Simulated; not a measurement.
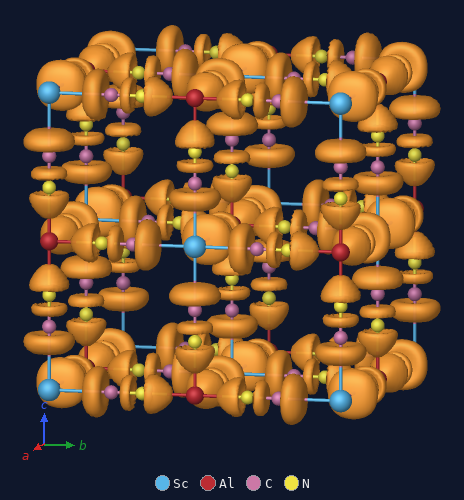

*ScAlC₆N₆. Isosurface of the ELF at 0.8 (orange), seen slightly off an axis. Core shells and regions of very low density are left out. Sticks mark near contacts.*

Space group Fm-3m; a structure generated by program, which may or may not match a known phase.

All numbers below come from an electronic-structure code, DFT PBE, scalar-relativistic, plane waves, PAW.

The calculation's input:

```
crystal:
  lattice:
    - [0.0, 5.468454774, 5.468454774]
    - [5.468454774, 0.0, 5.468454774]
    - [5.468454774, 5.468454774, 0.0]
  atoms:
    - { symbol: Sc, position: [0.0, 0.0, 0.0] }
    - { symbol: Al, position: [0.5, 0.5, 0.5] }
    - { symbol: C, position: [0.7871547782, 0.2128452218, 0.2128452218] }
    - { symbol: C, position: [0.2128452218, 0.7871547782, 0.2128452218] }
    - { symbol: C, position: [0.2128452218, 0.2128452218, 0.7871547782] }
    - { symbol: C, position: [0.2128452218, 0.7871547782, 0.7871547782] }
    - { symbol: C, position: [0.7871547782, 0.2128452218, 0.7871547782] }
    - { symbol: C, position: [0.7871547782, 0.7871547782, 0.2128452218] }
    - { symbol: "N", position: [0.680716954, 0.319283046, 0.319283046] }
    - { symbol: "N", position: [0.319283046, 0.680716954, 0.319283046] }
    - { symbol: "N", position: [0.319283046, 0.319283046, 0.680716954] }
    - { symbol: "N", position: [0.319283046, 0.680716954, 0.680716954] }
    - { symbol: "N", position: [0.680716954, 0.319283046, 0.680716954] }
    - { symbol: "N", position: [0.680716954, 0.680716954, 0.319283046] }
basis:
  ecutwfc: 420
kpoints:
  mp_grid: { grid: [4, 4, 4] }
  band_path:
    path:
      - [[0.0, 0.0, 0.0], [0.5, 0.0, 0.5], [0.625, 0.25, 0.625]]
      - [[0.375, 0.375, 0.75], [0.0, 0.0, 0.0], [0.5, 0.5, 0.5], [0.5, 0.25, 0.75], [0.5, 0.0, 0.5]]
    npoints: 10
hamiltonian:
  xc: pbe
scf:
  occupations: { method: gaussian, width: 0.02 }
  n_extra_bands: 35
output:
  forces: true
  stress: true
  eigenvalues: true
  populations: true
  dos: { projected: true, de: 0.02, nscf_kmesh: { grid: [6, 6, 6] } }
  bader: false
  write_density: true
  write_potential: true
  elf: true
  volumetric_format: npy
```

Run with:

```sh
dft run input.yaml --threads 1 --pin off --max-ram 2560MiB --backend cpu --events-out ev --progress --plain --runs-dir out
```

Below, planes, directions and counts refer to the conventional cell (a = 10.94 Å, b = 10.94 Å, c = 10.94 Å, α = 90.00°, β = 90.00°, γ = 90.00°).

### Identify the bonds, lone pairs and shells in this picture.

At this value the surface marks out 24 regions between bonded C–N atoms (shared pairs), 24 lobes of the valence shell of C pointing towards Sc and 24 lobes of the valence shell of N pointing towards Al, counted in one cell of 56 atoms. Regions shared between cells count once.

Values along some short contacts:
C–N (1.16 Å): the ELF peaks at about 0.85 between the atoms (inside overlapping PAW spheres, so only a guide): a multiple bond. Al–N (1.98 Å): the ELF peaks at about 0.95 in the valence shell of N, 0.7 Å from its nucleus, and is about 0.90 at the midpoint.

Run time: the PBE single point behind this (14 atoms in its input) took 19 s of wall time on one thread of AMD EPYC 9R45 (Zen 5), with a peak memory of 1 GiB. The host was shared, and the program was a development build.
